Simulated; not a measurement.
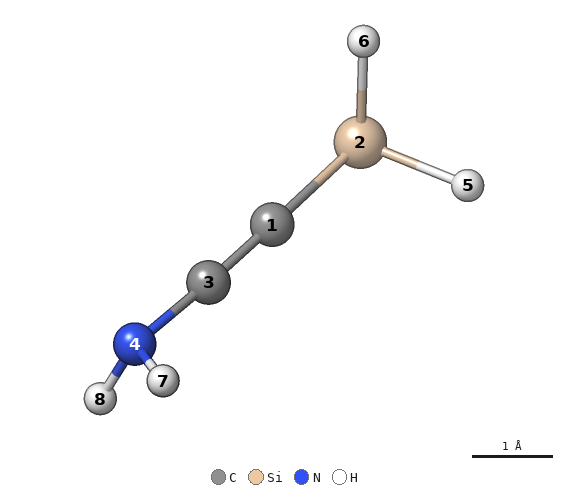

State: charge −1, singlet. The geometry was computed by an optimisation with PBE0-D4/def2-TZVPD. No frequency run is at hand to confirm it as a minimum.

Give the bond lengths.

```
  bond  length (Å)
C1–Si2       1.877
 C1–C3       1.220
Si2–H5       1.537
Si2–H6       1.536
 C3–N4       1.365
 N4–H7       1.012
 N4–H8       1.013
```

Cost: a run of the PBE0-D4/def2-TZVPD calculation behind this (8 atoms in its input) needed 31 s of wall time on 2 threads of Arm Neoverse V2. The host was shared with other jobs. The program was a development build.
